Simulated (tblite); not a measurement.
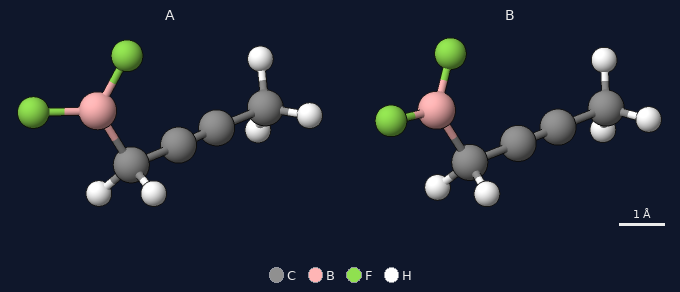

Two geometries of C4H5BF2, drawn at one scale. One is the start of a relaxation, the other its converged end. Style: ball-and-stick. Shown from a free direction.

Theory: tblite, GFN2-xTB geometry optimisation, gas phase. 

**Which one is relaxed?**

Structure B is the relaxed one. Over 86 geometry steps the energy falls by 0.746 eV. The largest move after the best rigid fit is that of an F atom, 0.76 Å. By element the largest moves are F 0.76 Å, H 0.19 Å, C 0.10 Å, B 0.03 Å. Some distances before and after: B–F 1.461 → 1.321 Å, C–C 1.483 → 1.447 Å, C–H 1.117 → 1.089 Å, C–C 1.468 → 1.454 Å. Bond angles that change, for instance: H–C–H 114.0° → 108.9°, C–C–H 106.2° → 110.1°, C–C–H 105.8° → 109.0°. Groups turn about B–C by about 35°.

Timing: the GFN2-xTB geometry optimisation behind this (12 atoms in its input) needed 0.29 s of wall time on one thread of Arm Neoverse V2, with a peak memory of 0.18 GiB. The host was shared, so the time is rough.
